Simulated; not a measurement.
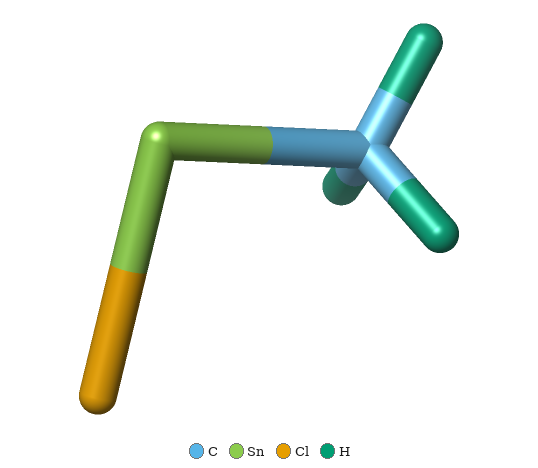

Starting geometry of the run.

The calculation was set up as follows.

```yaml
crystal:
  periodic: [false, false, false]
  atoms:
    - {symbol: C, position_ang: [-0.387878, 0.475100, -0.311470]}
    - {symbol: Sn, position_ang: [0.059703, -0.506127, 1.579784]}
    - {symbol: Cl, position_ang: [1.714267, -1.932809, 0.631085]}
    - {symbol: H, position_ang: [-0.682266, -0.278619, -1.047063]}
    - {symbol: H, position_ang: [0.519290, 0.959524, -0.684398]}
    - {symbol: H, position_ang: [-1.181116, 1.218931, -0.214238]}
basis:
  gaussian: {orbitals: def2-SVP}
hamiltonian: {xc: {name: PBE}}
md: {timestep: 0.5 fs, n_steps: 20, ensemble: nvt_nose_hoover, temperature: 500, initial_velocities: maxwell_boltzmann, seed: 209}
```

Command:

```sh
dft run in.yaml --threads 4 --pin off --events-out ev --progress --plain --max-ram 10444MiB
```

What the program printed (its end):

```
mean field -19429.59189872 eV, -714.0243324277 hartree, gradient 1.2e-5 eV, S^2 0.000000; 1 other end points of the search recorded, 0 dependent functions left out
the calculation of the forces begins
reference -19429.59192941 eV, -714.0243335553 hartree; 24, 24 occupied and 49, 49 virtual orbitals, 818 factors
md step    20: t =    10.00 fs  T =   441.0 K  F+E_penalty+E_count = -19429.59189872 eV  E_kin = 0.228020 eV  conserved = -19429.36427689 eV  (27 SCF iters)
Total energy: -19429.59192941 eV, -714.0243335553 hartree
Atom 0 at    -0.406367     0.531253    -0.391965 Å, force    -0.772489     0.294853     1.452703 eV/Å
Atom 1 at     0.055073    -0.504273     1.591158 Å, force     0.063353     0.174451    -0.481388 eV/Å
Atom 2 at     1.740765    -1.960795     0.622051 Å, force    -0.035409     0.023877     0.056178 eV/Å
Atom 3 at    -0.672908    -0.289266    -1.065004 Å, force    -0.099940    -0.213289    -0.467620 eV/Å
Atom 4 at     0.469730     1.088391    -0.761478 Å, force     0.040259     0.124980    -0.121789 eV/Å
Atom 5 at    -1.307244     1.197459    -0.181858 Å, force     0.804227    -0.404872    -0.438085 eV/Å
Dipole moment:    -0.378637     0.333717     0.194851 e Å
```

The calculation finished and met its thresholds.

Cost: the calculation behind this (6 atoms in its input) took 9.5 s of wall time on 4 threads of Arm Neoverse V2. The host was shared with other jobs. The program was a development build.
